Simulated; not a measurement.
# Run report: TaBi, single-point calculation

- system: TaBi (Fm-3m, 2 atoms in the cell)
- method: DFT, LDA, all-electron PAW with datasets made for the crystal, scalar-relativistic, no spin polarisation

Its volume is 0.65 times that of the source entry. It belongs to a series of runs on one base structure; here: volume scaled by 0.65, crystal datasets. Figures and captions count atoms from 1; the log counts them from 0 in places.

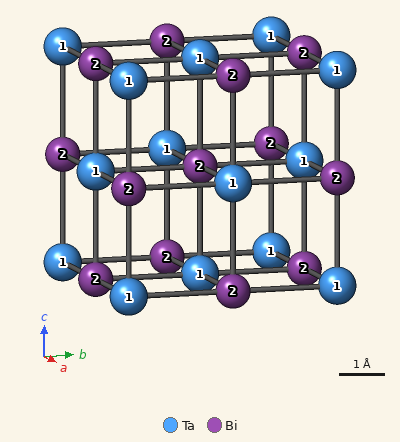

The structure as given in the input (ball-and-stick view of the cell 4 times as large as that of the calculation, set on its symmetry axes, seen slightly off an axis; atoms are numbered from 1 in the order of the input). An atom can appear more than once, as a periodic image. Near neighbours in the periodic cell (some may lie outside the picture): Ta has 6 Bi at 2.47 Å; Bi has 6 Ta at 2.47 Å.

### The input
```yaml
crystal:
  lattice:
    - [0.0, 2.4693873157, 2.4693873157]
    - [2.4693873157, 0.0, 2.4693873157]
    - [2.4693873157, 2.4693873157, 0.0]
  atoms:
    - { symbol: Ta, position: [0.0, 0.0, 0.0] }
    - { symbol: Bi, position: [0.5, 0.5, 0.5] }
kpoints:
  mp_grid: { grid: [11, 11, 11] }
scf:
  occupations: { method: fermi_dirac, width: 0.08 }
hamiltonian:
  xc: lda
  pseudopotentials: { kind: all_electron, datasets: crystal }
output:
  forces: true
  stress: true
  eigenvalues: true
```

Run as:
```bash
dft run input.yaml --threads 1 --pin off --max-ram 2048MiB --backend cpu --events-out ev --progress --plain --runs-dir out
```

### The program's output
```
hamiltonian.pseudopotentials.datasets: crystal makes datasets for this crystal and solves the spheres of its atoms anew in each pass: cutoff 460.0 eV, the density's 1840.0 eV; recipe 41d076d0b324.33, for an error of 0.50 meV an atom under PBE, 1.0 meV for the cell; an energy difference from a run of another recipe may be off by several times the error for the cell, under r2SCAN by more, where some 0.1 meV an atom stays at smaller errors; Ta in spheres of 1.312 Å, 27 of its electrons in bands; Bi in spheres of 1.154 Å, 23 of its electrons in bands
band count auto-derived: 31 (N_el = 50.0; filled up to band 25; 30 by the electrons, moments and atoms)
Engine: dft, aarch64-unknown-linux-gnu
Pseudopotentials: kind: all_electron
Pseudopotential: Ta, paw, valence charge 27, recommended cutoff 460 eV (normal), crystal/all_electron/lda/scalar/gaussian/Ta, Koelling and Harmon's equation, gaussian nucleus
Pseudopotential: Bi, paw, valence charge 23, recommended cutoff 460 eV (normal), crystal/all_electron/lda/scalar/gaussian/Bi, Koelling and Harmon's equation, gaussian nucleus
Functional definition: SPW92
  exchange = slater_x
  correlation = pw_c
Crystal: 2 atoms, lattice volume = 30.116 Å³
Basis set: ecut = 460 eV, 645 PW (Γ)
Bands: 31, of which v1, the nominal top of the filled ones, is band 25 counted from 1 (24 counted from 0)
Symmetry: 48 space group operations
Space group: Fm-3m (ITA 225), of the structure as read, at distance tolerance 3.1e-5 Å
k-points: 56 of 1331
Non-local potential: Ta, projectors of the file, l = 0: 2, l = 1: 2, l = 2: 1, l = 3: 2
Non-local potential: Bi, projectors of the file, l = 0: 2, l = 1: 2, l = 2: 2
PAW form: soft (Blöchl's): semilocal exchange-correlation on the pseudo side does not see the compensation charge
PAW one-centre angular grid: Ta, 590 points (default); XC on its mesh's 1807 points in the sphere
PAW one-centre angular grid: Bi, 590 points (default); XC on its mesh's 1751 points in the sphere
Initial density: superposition of atomic densities (neutral atoms: chi_scale 0, normalization atom)
Initial wavefunctions: pseudopotential atomic-orbital guess
Functional: x = slater, c = lda
iter 1 solved again at ethr=1.18e-3 eV; its pass at ethr=1.00e-1 eV (dr2=5.92e-1 eV) is discarded
SCF iter   1: F=—  HF=-1009708.825769 eV  |F-HF|=—  |Δ(HF+E_count)|=         —  Δρ=4.62e-2  dr2=5.56e-1  ethr=1.18e-3  ⟨swp⟩=3.6  Hψ=8386  notcnv=0
preconditioner: auto → Kerker (q_TF=auto, 2.969 Å⁻¹)  [metal: Δε(μ)=0.063 eV  Ē_g=24.884 eV  σ=0.080 eV  W_gap=0.19  n_scr=14 (ndim 8)  ℏωp=42.8 eV  f_vac=0.000  D(μ)=1.31/eV (n_scr^D=14)]
SCF iter   2: F=—  HF=-1009708.616693 eV  |F-HF|=—  |Δ(HF+E_count)|=   2.09e-1  Δρ=2.84e-2  dr2=2.07e-1  ethr=1.11e-3  ⟨swp⟩=2.0  Hψ=3469  notcnv=0
iter 3 solved again at ethr=9.55e-6 eV; its pass at ethr=4.13e-4 eV (dr2=4.77e-3 eV) is discarded
SCF iter   3: F=—  HF=-1009708.529100 eV  |F-HF|=—  |Δ(HF+E_count)|=   8.76e-2  Δρ=5.40e-3  dr2=4.83e-3  ethr=9.55e-6  ⟨swp⟩=2.0  Hψ=7638  notcnv=0  defer=1
SCF iter   4: F=—  HF=-1009708.539034 eV  |F-HF|=—  |Δ(HF+E_count)|=   9.93e-3  Δρ=4.06e-3  dr2=4.10e-3  ethr=9.55e-6  ⟨swp⟩=3.0  Hψ=4378  notcnv=0
SCF iter   5: F=—  HF=-1009708.535645 eV  |F-HF|=—  |Δ(HF+E_count)|=   3.39e-3  Δρ=1.53e-3  dr2=4.29e-4  ethr=8.20e-6  ⟨swp⟩=3.0  Hψ=4075  notcnv=0
SCF iter   6: F=—  HF=-1009708.538045 eV  |F-HF|=—  |Δ(HF+E_count)|=   2.40e-3  Δρ=4.34e-4  dr2=2.82e-5  ethr=8.58e-7  ⟨swp⟩=3.0  Hψ=4020  notcnv=0
SCF iter   7: F=—  HF=-1009708.538061 eV  |F-HF|=—  |Δ(HF+E_count)|=   1.56e-5  Δρ=1.74e-4  dr2=5.54e-6  ethr=5.64e-8  ⟨swp⟩=3.0  Hψ=3463  notcnv=0
SCF iter   8: F=—  HF=-1009708.538059 eV  |F-HF|=—  |Δ(HF+E_count)|=   1.41e-6  Δρ=2.80e-5  dr2=1.31e-7  ethr=1.11e-8  ⟨swp⟩=3.0  Hψ=3621  notcnv=0
SCF iter   9: F=-1009708.538059 eV  HF=-1009708.538059 eV  |F-HF|=1.05e-9  |Δ(HF+E_count)|=   2.49e-7  Δρ=1.04e-5  dr2=2.65e-8  ethr=2.63e-10  ⟨swp⟩=3.0  Hψ=4461  notcnv=0
SCF 1 converged in 9 iterations: F = -1009708.538060 eV  dr2 = 2.65e-8
  Residual-converged pass: ⟨swp⟩=2.1  Hψ=2767  notcnv=0  max |occ|·‖R‖ = 5.2e-6 eV (tolerance 5.3e-6 eV)  dr2=2.65e-8  dr2_onsite=4.87e-8  max |Δocc| = 6.1e-10
  greatest PAW one-centre occupation: 1.005 electrons in one spin orbital (limit 2), on the Bi atom at site 1 (counted from 0), in its partial waves of l = 0
SCF converged after 9 iterations
Free energy (F): -1009708.538060 eV
Harris-Foulkes:  -1009708.538060 eV  (|F-HF|=1.05e-9)
Internal energy: -1009708.506292 eV  (E = F + TS)
E sigma→0 (E₀):  -1009708.522176 eV
Entropy (-TS):   -0.031767 eV (-15.884 meV/atom)
Past the cutoff: the bands carry plane waves up to 1.75 times it, of which those up to 1.5 times it add -0.000510 eV an atom, each by itself; the spheres take 0.000615 eV an atom off the energy for waves past 1.75 times it
By the cutoff:   a pressure is off by up to 0.012 GPa (1.2 times the spheres' own share and the shells' term, over an atom's volume, and 0.004 GPa: a bound that held against runs at twice the plane waves)
Past the cutoffs: a stress includes 0.0065 GPa for waves and charges beyond them, in addition to the slope of what the spheres take
In the spheres:  the bands' charges fall short by 7.8e-7 e at most (sound up to 1e-3)
Fermi energy:    33.696045 eV
--- Per-component energies (eV) ---
  E_band       = -108.639651
  E_kinetic    = 808.480104
  E_local      = -6580.955027  (includes V_loc(G=0)·N_el)
  E_nonlocal   = -2061.723219
  E_hartree    = 3366.762193
  E_xc         = -248.581330
  E_vxc        = -324.651670  (∫ρ·V_xc dr)
  E_paw        = -1021803.424887  (= ΣΔE_a)
  E_vpaw       = -25875.661633  (= ΣTr[D̂ρ^β])
  E_ewald      = -10381.403402
  E_smearing   = -0.031767  (= −TS)
  E_closure    = 27192.339275  (closes the sum)
  Σ components = -1009708.538060   (vs F -1009708.538060, Δ=0.00e0)
  The terms above E_closure are by the made datasets' own strengths, without shells solved beside the bands.
--- Forces (eV/Å), atoms counted from 1 ---
  atom   1  Ta    -0.00000000     0.00000000     0.00000000
  atom   2  Bi    -0.00000000     0.00000000    -0.00000000
  max |Σ_I F_I| component: 1.28e-28 eV/Å
--- Stress (GPa, compression-positive) ---
      132.762844       0.000000       0.000000
        0.000000     132.762844      -0.000000
        0.000000      -0.000000     132.762844
  P = ⅓ Tr σ = 132.7628 GPa (1327.628 kbar)
--- Band table (eV; the first three rows and the last of 56) ---
  k-point 0: bands = ["-120.6329", "-58.8347", "-58.8347", "-58.8347", "-34.4914", "-1.3081", "-1.3081", "-1.3081", "9.0330", "9.0330", "9.3543", "9.3543", "9.3543", "13.8001", "13.8001", "13.8001", "13.8493", "13.8493", "13.8493", "13.8516", "16.7226", "31.9316", "31.9316", "31.9316", "33.9601", "33.9601", "36.1304", "36.1304"]
  k-point 1: bands = ["-120.6329", "-58.8349", "-58.8347", "-58.8347", "-34.4900", "-1.3425", "-1.3233", "-1.3233", "9.0737", "9.0737", "9.3638", "9.3681", "9.3681", "13.7993", "13.8043", "13.8043", "13.8494", "13.8494", "13.8494", "13.8527", "16.9452", "31.2970", "31.8079", "31.8079", "33.0919", "33.0919", "35.6715", "37.4218"]
  k-point 2: bands = ["-120.6329", "-58.8354", "-58.8348", "-58.8348", "-34.4863", "-1.4333", "-1.3635", "-1.3635", "9.1833", "9.1833", "9.3902", "9.4052", "9.4052", "13.7976", "13.8159", "13.8159", "13.8497", "13.8499", "13.8499", "13.8558", "17.5918", "29.7398", "30.8684", "30.8684", "32.7849", "32.7849", "34.9909", "39.5322"]
  k-point 55: bands = ["-120.6329", "-58.8363", "-58.8362", "-58.8356", "-34.4730", "-1.5547", "-1.5227", "-1.4984", "9.1560", "9.4300", "9.4333", "9.4885", "9.6445", "13.8137", "13.8146", "13.8329", "13.8350", "13.8397", "13.8401", "13.8686", "20.4448", "27.4134", "27.8357", "28.6126", "34.0631", "34.5008", "35.6503", "36.4002"]
```

### Summary

- outcome: converged
- space group (tolerance 0.01 Å): Fm-3m (225)
- electrons in bands (core shells apart): 50
- free energy: −1009708.5381 eV
- Fermi energy: 33.696 eV
- pressure: 132.76 GPa
- largest force (length of the vector): under 0.001 eV/Å
- hardware: 1 thread of Arm Neoverse V2, 112 GiB of memory available, shared host
- wall time: 16 s
- peak memory: 0.67 GiB

### Notes

Spin–orbit coupling is left out, which matters for Bi and Ta. The cell is under a pressure of 133 GPa at this level, so it is not at its equilibrium volume.
